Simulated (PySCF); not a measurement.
```xyz
9
charge -1, multiplicity 1
B     0.8849    0.4225    0.5517
O     0.1656    0.0021   -0.6937
C    -1.1779   -0.0666   -0.5461
H     0.3883   -0.0826    1.5132
H     0.7036    1.7109    0.8045
H     2.0260    0.1215    0.3704
H    -1.5021   -1.1544   -0.3399
H    -1.6936    0.2380   -1.5210
H    -1.4402    0.6280    0.2149
```

Geometry: a frame of a GFN2-xTB molecular-dynamics simulation, not a minimum.

Describe the molecule in this file.

The species is CH₆BO⁻. Its SMILES string is `[BH3-]OC`. It has no ring. Among its groups: B–H bond. Coordination: 1 B tetrahedral; 1 O bent; 1 C tetrahedral.

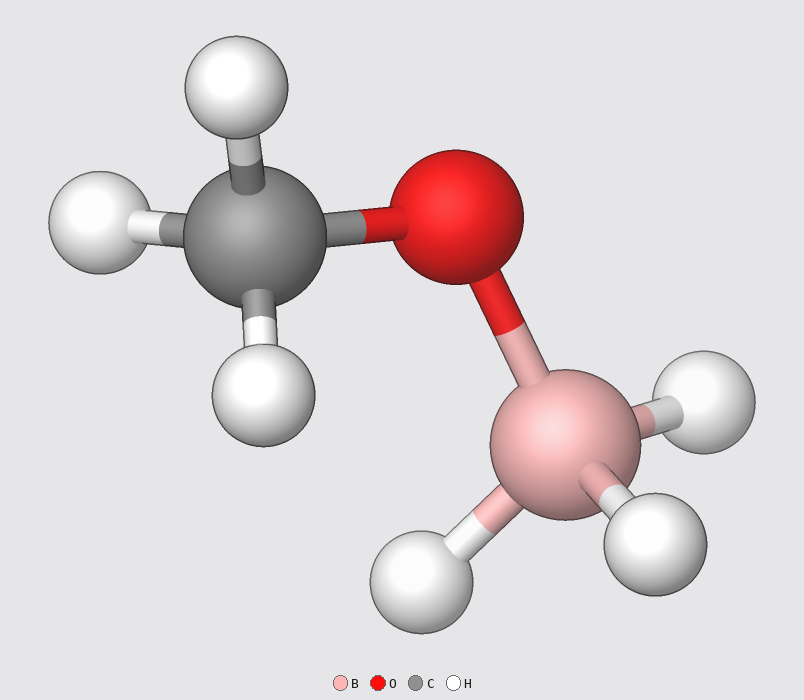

Run time: the PBE0/pcSseg-1 NMR shielding run behind this (9 atoms in its input) needed 8.3 s (wall time) on one thread (processor not recorded).
